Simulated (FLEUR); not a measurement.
# 2 ML Fe on Cu(001), 3 substrate layers: which magnetic order is lowest, part 2 of 3

A self-consistent run ends on one state, which hangs on the start. Several orders of 2 ML Fe on Cu(001), 3 substrate layers are started in FLEUR and their energies compared.

FLEUR MaX-R8.1; PBE; all-electron FLAPW film, Dirac cores, scalar-relativistic bands. The settings are cheaper than careful work needs.

So far. Step 2 (Run 1 (ferro ++)): After 55 cycles the largest moment stands at 2.76 μB.

## Step 3: Run 2 (antiferro +-)

Another pattern of signs weighs the neighbour shells otherwise.

inp.xml

```
<?xml version="1.0" encoding="UTF-8" standalone="no"?>
<fleurInput fleurInputVersion="0.39">
   <comment>
      Fe2Cu3
   </comment>
   <calculationSetup>
      <cutoffs Kmax="2.54" Gmax="7.6" GmaxXC="7.6" numbands="0"/>
      <scfLoop itmax="120" minDistance="0.00002" maxIterBroyd="15" imix="Anderson" alpha="0.03" precondParam="0.0" spinf="2.0" sdNocoIR="T"/>
      <coreElectrons ctail="T" frcor="F" kcrel="0" coretail_lmax="0"/>
      <xcFunctional name="pbe" relativisticCorrections="F"/>
      <magnetism jspins="2"/>
      <soc l_soc="F" theta="0.0" phi="0.0" spav="F"/>
      <expertModes spex="0" secvar="F"/>
      <geometryOptimization l_f="F" forcealpha="1.0" forcemix="BFGS" epsdisp="0.00001" epsforce="0.00001"/>
      <ldaU l_linMix="F" mixParam="0.05" spinf="1.0"/>
   </calculationSetup>
   <cell>
      <bzIntegration valenceElectrons="65.0" mode="hist" fermiSmearingEnergy="0.00110248">
         <kPointListSelection listName="default-1"/>
         <xi:include xmlns:xi="http://www.w3.org/2001/XInclude" href="kpts.xml"> </xi:include>
      </bzIntegration>
      <xi:include xmlns:xi="http://www.w3.org/2001/XInclude" href="sym.xml"> </xi:include>
      <filmLattice scale="1.0" dVac="18.9" dTilda="21.4">
         <bravaisMatrixFilm>
            <row-1>    4.8305009121673983     0.0000000000000000</row-1>
            <row-2>    0.0000000000000000     4.8305009121673983</row-2>
         </bravaisMatrixFilm>
         <vacuumEnergyParameters vacuum="1" spinUp="-.25" spinDown="-.25"/>
         <vacuumEnergyParameters vacuum="2" spinUp="-.25" spinDown="-.25"/>
      </filmLattice>
   </cell>
   <atomSpecies>
      <species name="Copper (Cu)" element="Cu" atomicNumber="29">
         <mtSphere radius="2.29" gridPoints="757" logIncrement="0.016"/>
         <atomicCutoffs lmax="8" lnonsphr="6"/>
         <electronConfig flipSpins="F">
            <coreConfig>(1s1/2) (2s1/2) (2p1/2) (2p3/2) (3s1/2) (3p1/2) (3p3/2)</coreConfig>
            <valenceConfig>(4s1/2) (3d3/2) (3d5/2)</valenceConfig>
            <stateOccupation state="(4s1/2)" spinUp="0.500000" spinDown="0.500000"/>
         </electronConfig>
         <energyParameters s="4" p="4" d="3" f="4"/>
      </species>
      <species name="Iron (Fe) 2.801" element="Fe" atomicNumber="26">
         <mtSphere radius="2.26" gridPoints="747" logIncrement="0.016"/>
         <atomicCutoffs lmax="8" lnonsphr="6"/>
         <electronConfig flipSpins="F">
            <coreConfig>(1s1/2) (2s1/2) (2p1/2) (2p3/2)</coreConfig>
            <valenceConfig>(3s1/2) (3p1/2) (3p3/2) (4s1/2) (3d3/2) (3d5/2)</valenceConfig>
            <stateOccupation state="(3d3/2)" spinUp="1.4005" spinDown="0.9995"/>
            <stateOccupation state="(3d5/2)" spinUp="3.0" spinDown="0.6"/>
         </electronConfig>
         <energyParameters s="4" p="4" d="3" f="4"/>
         <lo type="SCLO" l="0" n="3" eDeriv="0"/>
         <lo type="SCLO" l="1" n="3" eDeriv="0"/>
      </species>
      <species name="Iron (Fe) -2.801" element="Fe" atomicNumber="26">
         <mtSphere radius="2.26" gridPoints="747" logIncrement="0.016"/>
         <atomicCutoffs lmax="8" lnonsphr="6"/>
         <electronConfig flipSpins="F">
            <coreConfig>(1s1/2) (2s1/2) (2p1/2) (2p3/2)</coreConfig>
            <valenceConfig>(3s1/2) (3p1/2) (3p3/2) (4s1/2) (3d3/2) (3d5/2)</valenceConfig>
            <stateOccupation state="(3d3/2)" spinUp="0.9995" spinDown="1.4005"/>
            <stateOccupation state="(3d5/2)" spinUp="0.6" spinDown="3.0"/>
         </electronConfig>
         <energyParameters s="4" p="4" d="3" f="4"/>
         <lo type="SCLO" l="0" n="3" eDeriv="0"/>
         <lo type="SCLO" l="1" n="3" eDeriv="0"/>
      </species>
   </atomSpecies>
   <atomGroups>
      <atomGroup species="Copper (Cu)">
         <filmPos label="                   1">.0000000000 .0000000000 -6.7583826527</filmPos>
         <force calculate="T" relaxXYZ="TTT"/>
      </atomGroup>
      <atomGroup species="Copper (Cu)">
         <filmPos label="                   2">1.000/2.000 1.000/2.000 -3.3426960441</filmPos>
         <force calculate="T" relaxXYZ="TTT"/>
      </atomGroup>
      <atomGroup species="Copper (Cu)">
         <filmPos label="                   3">.0000000000 .0000000000 .0729905646</filmPos>
         <force calculate="T" relaxXYZ="TTT"/>
      </atomGroup>
      <atomGroup species="Iron (Fe) 2.801">
         <filmPos label="                   4">1.000/2.000 1.000/2.000 3.4401100670</filmPos>
         <force calculate="T" relaxXYZ="TTT"/>
      </atomGroup>
      <atomGroup species="Iron (Fe) -2.801">
         <filmPos label="                   5">.0000000000 .0000000000 6.7583826527</filmPos>
         <force calculate="T" relaxXYZ="TTT"/>
      </atomGroup>
   </atomGroups>
   <output dos="F" band="F" slice="F">
      <bandDOS minEnergy="-.5*Htr" maxEnergy="0.5*Htr" sigma="0.015" storeEVData="T"/>
      <plotting iplot="0" polar="F">
         <plot TwoD="T" vec1="  1.0  0.0  0.0" vec2="  0.0  1.0  0.0" vec3="  0.0  0.0  1.0" zero="  0.0  0.0 -0.5" file="plot"/>
      </plotting>
      <moessbauerParams electricFieldGradient="F" isomerShift="F" coreHyperfine="F" valenceHyperfine="F"/>
   </output>
</fleurInput>
```

crystal.txt

```
Fe2Cu3
&input film=T cartesian=F /
2.55619100000  0.00000000000  0.00000000000
0.00000000000  2.55619100000  0.00000000000
0.00000000000  0.00000000000  1.00000000000
1.8897261246
1.0 1.0 1.0

5
29 0.00000000000  0.00000000000  -6.75838265273
29 0.50000000000  0.50000000000  -3.34269604405
29 0.00000000000  0.00000000000  0.07299056463
26 0.50000000000  0.50000000000  3.44011006705 : 2.801
26 0.00000000000  0.00000000000  6.75838265273 : -2.801

&kpt div1=10 div2=10 div3=1 gamma=T /
```

Run with:

```
$ OMP_NUM_THREADS=1 inpgen -f crystal.txt > inpgen.log  # inp.xml is then edited as shown
$ OMP_NUM_THREADS=1 mpirun -n 2 fleur_MPI > fleur.log
```

Output:

```text
[banner, memory and clock lines left out]
Welcome to FLEUR        (www.flapw.de)
      MaX-Release 8.1          (www.max-centre.eu)

 ========== k-point set info ==========
 Selected k-point list: default-1
 k-point list type: mesh
 0 x 0 x 0
 Number of k points: 22

 ------------Calculation Setup---------------------------
 Number of PE/node        :            2
 Number of OMP-threads    :            1
 k-points in parallel     :            2
 pe's per k-point         :            1
 No of k-point loops      :           11
 Eigenvalue solver        :       lapack
 Number of basis functions:          186
 Approximate size of matrices (H+S) per k-point:         0.001 GB
 Iteration:     1   Distance:     160.79629020 me/bohr^3
 Iteration:     2   Distance:     139.99360117 me/bohr^3
 Iteration:     3   Distance:     127.56310172 me/bohr^3
 Iteration:     4   Distance:      71.99268022 me/bohr^3
 Iteration:     5   Distance:      26.23479769 me/bohr^3
 Iteration:     6   Distance:      28.98519414 me/bohr^3
 Iteration:     7   Distance:      31.53461044 me/bohr^3
 Iteration:     8   Distance:      22.78246776 me/bohr^3
 Iteration:     9   Distance:      14.66260779 me/bohr^3
 Iteration:    10   Distance:      10.80056460 me/bohr^3
[... 38 iterations left out ...]
 Iteration:    49   Distance:       0.00064065 me/bohr^3
 Iteration:    50   Distance:       0.00041522 me/bohr^3
 Iteration:    51   Distance:       0.00032860 me/bohr^3
 Iteration:    52   Distance:       0.00023676 me/bohr^3
 Iteration:    53   Distance:       0.00008104 me/bohr^3
 Iteration:    54   Distance:       0.00004628 me/bohr^3
 Iteration:    55   Distance:       0.00004340 me/bohr^3
 Iteration:    56   Distance:       0.00004105 me/bohr^3
 Iteration:    57   Distance:       0.00002119 me/bohr^3
 Iteration:    58   Distance:       0.00001502 me/bohr^3

 ********************************************************************
 Run finished successfully
 Stop message:
   all done
 ********************************************************************

--- out.xml (last complete iteration) ---
<iteration numberForCurrentRun="   58" overallNumber="   58">
         [... left out ...]
         <bandgap value="0.0059246446" units="eV"/>
         <sumValenceSingleParticleEnergies value="-52.5099103412" units="Htr"/>
         <FermiEnergy value="-0.1625374377" units="Htr"/>
         <valenceDensity>
            <mtCharges spin="1">
               <mtCharge atomType="1" total="4.9306908" s="0.2168309" p="0.1045412" d="4.5966095" f="0.0049679"/>
               <mtCharge atomType="2" total="4.9728080" s="0.2146269" p="0.1587085" d="4.5813254" f="0.0069711"/>
               <mtCharge atomType="3" total="5.0079625" s="0.2233228" p="0.1668762" d="4.5961641" f="0.0084658"/>
               <mtCharge atomType="4" total="8.4739309" s="1.1856039" p="3.1457110" d="4.1237360" f="0.0080995"/>
               <mtCharge atomType="5" total="6.0054728" s="1.1620452" p="3.0912040" d="1.7364390" f="0.0069550"/>
            </mtCharges>
            <mtCharges spin="2">
               <mtCharge atomType="1" total="4.9384608" s="0.2196370" p="0.1073825" d="4.5985965" f="0.0050599"/>
               <mtCharge atomType="2" total="4.9782291" s="0.2172745" p="0.1617459" d="4.5809977" f="0.0070546"/>
               <mtCharge atomType="3" total="4.9998374" s="0.2368934" p="0.1852237" d="4.5601874" f="0.0073257"/>
               <mtCharge atomType="4" total="6.1699347" s="1.1616363" p="3.1250569" d="1.8616120" f="0.0090979"/>
               <mtCharge atomType="5" total="8.5379220" s="1.1918340" p="3.0999563" d="4.2328534" f="0.0058169"/>
            </mtCharges>
            <spinDependentCharge spin="1" total="32.3536381" interstitial="2.8898233" mtSpheres="29.3908650" vacuum1="0.0400066" vacuum2="0.0329432"/>
            <spinDependentCharge spin="2" total="32.6463628" interstitial="2.9339531" mtSpheres="29.6243840" vacuum1="0.0501342" vacuum2="0.0378914"/>
            <totalCharge value="65.0000008892"/>
         </valenceDensity>
         [... left out ...]
         <magneticMomentsInMTSpheres units="muBohr">
            <globalMagMoment atomType="1" vec="0.00000   0.00000  -0.00777"/>
            <localMagMoment atomType="1" vec="0.00000   0.00000  -0.00777"/>
            <globalMagMoment atomType="2" vec="0.00000   0.00000  -0.00542"/>
            <localMagMoment atomType="2" vec="0.00000   0.00000  -0.00542"/>
            <globalMagMoment atomType="3" vec="0.00000   0.00000   0.00814"/>
            <localMagMoment atomType="3" vec="0.00000   0.00000   0.00814"/>
            <globalMagMoment atomType="4" vec="0.00000   0.00000   2.30400"/>
            <localMagMoment atomType="4" vec="0.00000   0.00000   2.30400"/>
            <globalMagMoment atomType="5" vec="0.00000   0.00000  -2.53245"/>
            <localMagMoment atomType="5" vec="0.00000   0.00000  -2.53245"/>
         </magneticMomentsInMTSpheres>
         [... left out ...]
         <totalEnergy value="    -7509.7398183923" units="Htr">
            <sumOfEigenvalues value="    -4382.0151508388">
               <coreElectrons value="-4329.5052404976"/>
               <valenceElectrons value="-52.5099103412"/>
            </sumOfEigenvalues>
            <densityCoulombPotentialIntegral value="-11603.6192015186"/>
            <densityEffectivePotentialIntegral value="-12011.6664420334"/>
            <chargeDenXCDenIntegral value="-314.1370664983"/>
            <FockExchangeEnergyValence value="0.0000000000"/>
            <FockExchangeEnergyCore value="0.0000000000"/>
         [... left out ...]
            <tkbTimesEntropy value="0.0006846051"/>
            <freeEnergy value="-7509.7405029973"/>
            <extrapolationTo0K value="-7509.7401606948"/>
         </totalEnergy>
         <densityConvergence units="me/bohr^3">
            <chargeDensity spin="1" distance="0.0000120493"/>
            <chargeDensity spin="2" distance="0.0000069685"/>
            <overallChargeDensity distance="0.0000150214"/>
            <spinDensity distance="0.0000127220"/>
         </densityConvergence>
      </iteration>
```

Elapsed: 2.3 min, on 2 MPI ranks of Arm Neoverse N1, shared host; peak memory 0.2 GiB.

Spin moment in the muffin-tin sphere by atom:

| atom | spin moment in the muffin-tin sphere (μB) |
| --- | --- |
| Cu1 | -0.01 |
| Cu2 | -0.01 |
| Cu3 | 0.01 |
| Fe4 | 2.30 |
| Fe5 | -2.53 |

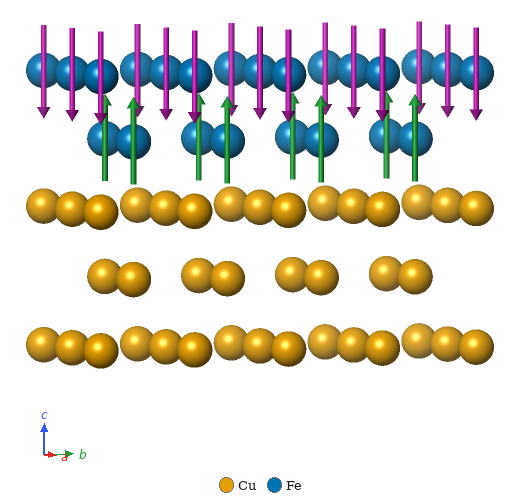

Spin moment in the muffin-tin sphere as arrows, the longest 2.53 μB. Up and down stand for the sign. Arrows give size and sign along the axis of quantisation, drawn up and down the page. The two directions have two colours. 2×4×1 cells are drawn. Some periodic images of atoms are drawn too.

This step gave:

| Property | Result |
| --- | --- |
| free energy | -204350.4494 eV |
| program's band gap on this mesh (in a metal only a level spacing) | 0.005925 eV |
| magnetization | -0.2927 μB |
| final state | ferrimagnetic |

It lies 210 meV a seeded atom over the first start, and its largest moment is 2.53 μB against 2.76 μB.

## Step 4: Run 3 (no spin polarisation)

Without spin polarisation no moment can form, so the difference from the other runs is what forming moments gains.

Edit inp.xml of step 3 so:

```diff
@@ -10,3 +10,3 @@
       <xcFunctional name="pbe" relativisticCorrections="F"/>
-      <magnetism jspins="2"/>
+      <magnetism jspins="1"/>
       <soc l_soc="F" theta="0.0" phi="0.0" spav="F"/>
@@ -42,3 +42,3 @@
       </species>
-      <species name="Iron (Fe) 2.801" element="Fe" atomicNumber="26">
+      <species name="Iron (Fe)" element="Fe" atomicNumber="26">
          <mtSphere radius="2.26" gridPoints="747" logIncrement="0.016"/>
@@ -48,17 +48,4 @@
             <valenceConfig>(3s1/2) (3p1/2) (3p3/2) (4s1/2) (3d3/2) (3d5/2)</valenceConfig>
-            <stateOccupation state="(3d3/2)" spinUp="1.4005" spinDown="0.9995"/>
-            <stateOccupation state="(3d5/2)" spinUp="3.0" spinDown="0.6"/>
-         </electronConfig>
-         <energyParameters s="4" p="4" d="3" f="4"/>
-         <lo type="SCLO" l="0" n="3" eDeriv="0"/>
-         <lo type="SCLO" l="1" n="3" eDeriv="0"/>
-      </species>
-      <species name="Iron (Fe) -2.801" element="Fe" atomicNumber="26">
-         <mtSphere radius="2.26" gridPoints="747" logIncrement="0.016"/>
-         <atomicCutoffs lmax="8" lnonsphr="6"/>
-         <electronConfig flipSpins="F">
-            <coreConfig>(1s1/2) (2s1/2) (2p1/2) (2p3/2)</coreConfig>
-            <valenceConfig>(3s1/2) (3p1/2) (3p3/2) (4s1/2) (3d3/2) (3d5/2)</valenceConfig>
-            <stateOccupation state="(3d3/2)" spinUp="0.9995" spinDown="1.4005"/>
-            <stateOccupation state="(3d5/2)" spinUp="0.6" spinDown="3.0"/>
+            <stateOccupation state="(3d3/2)" spinUp="1.200000" spinDown="1.200000"/>
+            <stateOccupation state="(3d5/2)" spinUp="1.800000" spinDown="1.800000"/>
          </electronConfig>
@@ -82,3 +69,3 @@
       </atomGroup>
-      <atomGroup species="Iron (Fe) 2.801">
+      <atomGroup species="Iron (Fe)">
          <filmPos label="                   4">1.000/2.000 1.000/2.000 3.4401100670</filmPos>
@@ -86,3 +73,3 @@
       </atomGroup>
-      <atomGroup species="Iron (Fe) -2.801">
+      <atomGroup species="Iron (Fe)">
          <filmPos label="                   5">.0000000000 .0000000000 6.7583826527</filmPos>
```

Edit crystal.txt of step 3 so:

```diff
@@ -12,4 +12,4 @@
 29 0.00000000000  0.00000000000  0.07299056463
-26 0.50000000000  0.50000000000  3.44011006705 : 2.801
-26 0.00000000000  0.00000000000  6.75838265273 : -2.801
+26 0.50000000000  0.50000000000  3.44011006705
+26 0.00000000000  0.00000000000  6.75838265273
```

Output:

```text
[banner, memory and clock lines left out]
Welcome to FLEUR        (www.flapw.de)
      MaX-Release 8.1          (www.max-centre.eu)

 ========== k-point set info ==========
 Selected k-point list: default-1
 k-point list type: mesh
 0 x 0 x 0
 Number of k points: 22

 [... set-up left out ...]
 Iteration:     1   Distance:     161.48306690 me/bohr^3
 Iteration:     2   Distance:     139.55753262 me/bohr^3
 Iteration:     3   Distance:     129.64910624 me/bohr^3
 Iteration:     4   Distance:      96.74607021 me/bohr^3
 Iteration:     5   Distance:      40.45457061 me/bohr^3
[...]
<FermiEnergy value="-0.1765677419" units="Htr"/>
         [... left out ...]
         <totalEnergy value="    -7509.7013824412" units="Htr">
            <sumOfEigenvalues value="    -4383.1083711840">
               <coreElectrons value="-4330.3563219830"/>
               <valenceElectrons value="-52.7520492010"/>
            </sumOfEigenvalues>
         [... left out ...]
            <freeEnergy value="-7509.7026498857"/>
            <extrapolationTo0K value="-7509.7020161634"/>
         </totalEnergy>
         <densityConvergence units="me/bohr^3">
            <chargeDensity spin="1" distance="0.0000114757"/>
         </densityConvergence>
      </iteration>
```

It took 79 s on 2 MPI ranks; peak memory 0.15 GiB.

This step gave:

* free energy: -204349.4194 eV
* program's band gap on this mesh (in a metal only a level spacing): 0.001643 eV
* final state: non-magnetic (no spin polarisation)

It lies 725 meV a seeded atom over the first start.

[end of part 2 of 3]

[Logs and program files are shortened in this print: banners, set-up blocks, solver, clock and traceback lines can be left out without a mark of their own.]

[Logs are printed without paths, hosts, clocks, repeated set-up lines and the standing remarks that a program may print on its own settings, such as how far it seeks lower states.]

[Hosts, paths, dates, database ids (printed as entryN), source tags and the programs' standing remarks are cut or masked in the printed files.]

[Where a cell is said to come from a database of computed structures, the database is the Materials Project.]
